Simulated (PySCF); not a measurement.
## C3H7NOSi: NMR shielding calculation

The run: NMR shielding calculation of C3H7NOSi. Method and program: GIAO wB97X-D/pcSseg-1 NMR shielding, non-relativistic, gas phase (PySCF 2.14.0).

The run did not end well. The geometry comes from this level: GFN2-xTB.

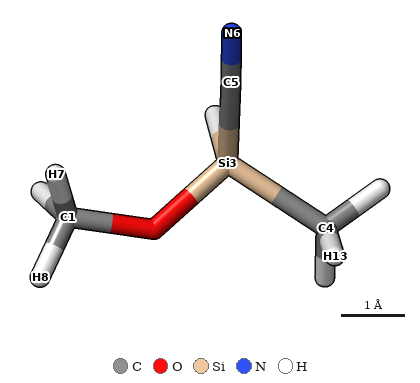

**Figure 1.** The structure (stick view, seen at a tilt; atoms are numbered from 1 in the order of the input). Bond lengths as drawn: C–H 1.08 to 1.09 Å, C–N 1.15 Å, C–O 1.40 Å, C–Si 1.88 to 1.89 Å, H–Si 1.47 Å and O–Si 1.62 Å.

Input
```
{"job": {"kind": "nmr", "xc": "wB97X-D", "basis": "pcSseg-1", "pop": false, "scf": {"diis": false, "max_cycle": 91}}, "charge": 0, "multiplicity": 1}
C      2.179722    -0.322121     0.176904
O      0.832033    -0.436546    -0.173673
Si    -0.504790    -0.126113     0.684946
C     -1.915284    -0.396522    -0.537128
C     -0.509414     1.666569     1.250461
N     -0.490340     2.760138     1.591647
H      2.418645     0.702330     0.470827
H      2.775378    -0.595785    -0.694347
H      2.421569    -0.990596     1.006192
H     -0.582028    -0.901903     1.928588
H     -1.910128    -1.410607    -0.923609
H     -2.871012    -0.230075    -0.051453
H     -1.848739     0.281716    -1.382858
```

The first line tells a small driver script what to run in PySCF; the rest is the geometry in Å.

Run on 1 CPU thread, shared host.

Run as:
```bash
OMP_NUM_THREADS=1 python <driver script> task.json out
```

The program's output
```
final grid: 105360 points
cycle   1  E = -537.7862817113  dE =  6.256e-01  |g| = 7.712e-01  |ddm| = 3.113e+00
cycle   2  E = -537.7045852503  dE =  8.170e-02  |g| = 1.046e+00  |ddm| = 1.143e+00
cycle   3  E = -537.5074228408  dE =  1.972e-01  |g| = 1.494e+00  |ddm| = 1.309e+00
cycle   4  E = -536.9853930781  dE =  5.220e-01  |g| = 2.116e+00  |ddm| = 2.011e+00
cycle   5  E = -536.1388535327  dE =  8.465e-01  |g| = 3.038e+00  |ddm| = 2.651e+00
cycle   6  E = -531.2046165180  dE =  4.934e+00  |g| = 4.498e+00  |ddm| = 9.623e+00
cycle   7  E = -521.9928565632  dE =  9.212e+00  |g| = 6.972e+00  |ddm| = 1.753e+01
cycle   8  E = -513.5736248833  dE =  8.419e+00  |g| = 7.835e+00  |ddm| = 1.781e+01
cycle   9  E = -483.1492948979  dE =  3.042e+01  |g| = 1.225e+01  |ddm| = 1.874e+01
cycle  10  E = -400.4324270859  dE =  8.272e+01  |g| = 1.781e+01  |ddm| = 2.696e+01
[... 71 cycles left out ...]
cycle  82  E = -313.7857091878  dE = -6.739e+01  |g| = 2.591e+01  |ddm| = 2.362e+01
cycle  83  E = -246.3924809775  dE =  6.739e+01  |g| = 2.100e+01  |ddm| = 2.362e+01
cycle  84  E = -313.7857091878  dE = -6.739e+01  |g| = 2.591e+01  |ddm| = 2.362e+01
cycle  85  E = -246.3924809775  dE =  6.739e+01  |g| = 2.100e+01  |ddm| = 2.362e+01
cycle  86  E = -313.7857091878  dE = -6.739e+01  |g| = 2.591e+01  |ddm| = 2.362e+01
cycle  87  E = -246.3924809775  dE =  6.739e+01  |g| = 2.100e+01  |ddm| = 2.362e+01
cycle  88  E = -313.7857091878  dE = -6.739e+01  |g| = 2.591e+01  |ddm| = 2.362e+01
cycle  89  E = -246.3924809775  dE =  6.739e+01  |g| = 2.100e+01  |ddm| = 2.362e+01
cycle  90  E = -313.7857091878  dE = -6.739e+01  |g| = 2.591e+01  |ddm| = 2.362e+01
cycle  91  E = -246.3924809775  dE =  6.739e+01  |g| = 2.100e+01  |ddm| = 2.362e+01
SCF not converged, last energy = -246.3924809775
```

Outcome

```csv
quantity,value
outcome,not converged
total energy,−246.392481 hartree
HOMO,−54.03 eV
LUMO,−51.40 eV
dipole moment,330.57 D
wall time,45 s
peak memory,0.65 GiB
```

What went wrong

Some settings of this run were drawn to be unusual or wrong. The run did not converge. At least one of its steps failed, so the values that rest on that step are not results.

Hardware used: one thread of Arm Neoverse V2. The machine was shared with other jobs.
